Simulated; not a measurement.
# Phonon sideband

A model of a colour centre with displaced harmonic modes; the modes are chosen for illustration and stand for no material. The left panel shows one vibration and how strongly an electronic transition excites it, the right one the spectrum that follows, at 0 K and 600 K. The transition without any vibration lies at 4.652 eV (dashed).

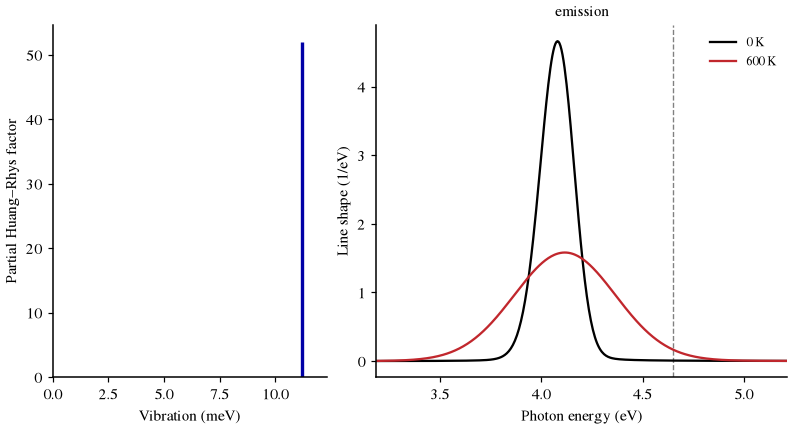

The Huang–Rhys factor is 52.00, the mean number of quanta that the transition leaves behind at low temperature, and the relaxation energy 0.58 eV. At absolute zero the zero-phonon line has a share exp(−52.00) = 2.6 × 10⁻²³ of the line shape, before the factor of the photon energy that emission and absorption add, so the spectrum is all sideband. From 0 K to 600 K the emission's width at half height goes from 195 to 585 meV.

Unless a measurement is named, the values are calculated.

Measured cost: 3.3 s on 1 thread of Arm Neoverse N1, shared host (sum-sidebands (post-processing)).
